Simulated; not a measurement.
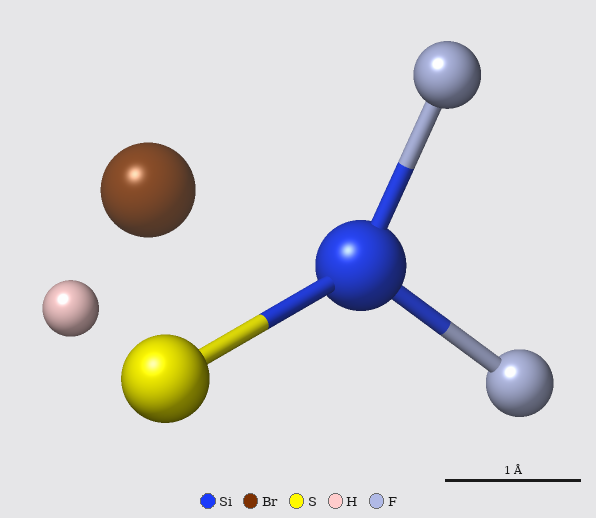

The picture shows the input geometry.

Input file:

```yaml
crystal:
  periodic: [false, false, false]
  atoms:
    - {symbol: Si, position_ang: [-0.612542, -0.116083, -0.033642]}
    - {symbol: Br, position_ang: [1.428129, 1.534208, 0.594290]}
    - {symbol: S, position_ang: [0.536544, -1.651616, -0.685516]}
    - {symbol: H, position_ang: [1.590685, -0.303938, -0.159217]}
    - {symbol: F, position_ang: [-1.496079, 0.752236, -1.037495]}
    - {symbol: F, position_ang: [-1.446837, -0.214907, 1.321681]}
basis:
  gaussian: {orbitals: def2-SVP}
hamiltonian: {xc: pbe0, dispersion: d4}
saddle:
  f_tol: 0.04
  max_steps: 70
  order_check: false
  mode_guess:
    - [-0.7562, -0.6116, -0.2327]
    - [0.8378, -0.3106, -0.1453]
    - [-0.5889, -0.7529, -0.2940]
    - [0.5073, 1.6750, 0.6720]
    - [0.0000, 0.0000, 0.0000]
    - [0.0000, 0.0000, 0.0000]
```

What the program printed (its end):

```
mean field -94173.53217754 eV, -3460.8134744119 hartree, gradient 9.7e-6 eV, S^2 0.000000; 0 other end points of the search recorded, 0 dependent functions left out
the calculation of the forces begins
reference -94173.53220417 eV, -3460.8134753903 hartree; 42, 42 occupied and 59, 59 virtual orbitals, 996 factors
saddle step  29: F+E_penalty+E_count = -94173.63324720 eV  max|allowed force component| = 3.807e-2 eV/Å  curvature = -0.0390 eV/Å²  mode residual = 2.60e-1 eV/Å²  Δτ_max = 0.0508 Å  (12 rotations, 20 force calls, 311 SCF iters)  cluster: 3 rotations left out, max|force component along them| = 1.647e-8 eV/Å
Error: the saddle search stopped after 29 steps at a force within `saddle.f_tol`, on a geometry that it can call neither a saddle nor a minimum. The deciding curvature is -0.039 ± 0.010 eV/Å² (`saddle.curvature_tol` = 5.0e-2) with a residual of 2.60e-1 eV/Å² (`saddle.rotation.residual_tol` = 1.0e-1); the other curvature read beside it is -0.018 ± 0.083 eV/Å². A curvature within its tolerance of zero comes of noisy forces (tighten `saddle.dr2_threshold` and, under a hybrid functional on plane waves, `saddle.exx_energy_threshold`; in a Gaussian basis set `accuracy: high`), of a flat stretch of a valley (tighten `saddle.f_tol`), or of solves that end off the electron count, as they can under `cold` smearing where the levels leave a gap (set `scf.occupations.method` to `fixed`, `gaussian`, `fermi_dirac` or, not under a hybrid functional, `methfessel_paxton`). For a residual above its tolerance raise `saddle.rotation.max_rotations` and `saddle.rotation.max_unguided_rotations`, or loosen `saddle.rotation.residual_tol` where the forces' noise keeps it out of reach. The ± is a reading's asymmetry, taken as the error of a positive curvature. Such a curvature stays undecided where it or the other curvature read, less its own ±, is not over `saddle.curvature_tol`. A negative one must be confirmed at half of `saddle.amplitude`, with the atoms moved between the exchange–correlation grid's points (not under `hamiltonian.xc: hf`) and by an estimate at the nearby stationary point. Where `saddle.amplitude` is far under its default, raise it towards the default first. Otherwise see `saddle.amplitude`. From 18 of its steps this search moved with no negative curvature along its mode to follow. A search started from a geometry of this one does not count those moves and, where it converges, warns only of its own
F+E_penalty+E_count at the last step = -94173.63324720 eV
to start another search from the last step: its geometry and its mode (saddle.mode_guess, Cartesian):
  atoms:
    - { symbol: Si, position_ang: [-1.54427986, -0.84420582, -0.31039154] }
    - { symbol: Br, position_ang: [2.63365359, 2.14345143, 0.81821050] }
    - { symbol: S, position_ang: [-0.81274211, -2.48180271, -0.99498270] }
    - { symbol: H, position_ang: [3.58049827, 1.16873660, 0.39626102] }
    - { symbol: F, position_ang: [-1.95180282, 0.47922049, -1.10912084] }
    - { symbol: F, position_ang: [-1.90542706, -0.46549999, 1.20012455] }
  mode_guess:
    - [-0.22073752, -0.16651701, -0.06311057]
    - [0.43611881, 0.33457424, 0.12731776]
    - [-0.48788837, -0.27339824, -0.10080472]
    - [0.38829169, 0.29555051, 0.11143438]
    - [-0.05714565, -0.09831930, -0.02972475]
    - [-0.05863896, -0.09189020, -0.04511210]
```

The run did not converge.

Run time: the calculation behind this (6 atoms in its input) lasted 2.1 min of wall time on 4 threads (processor not recorded). The program was a development build.
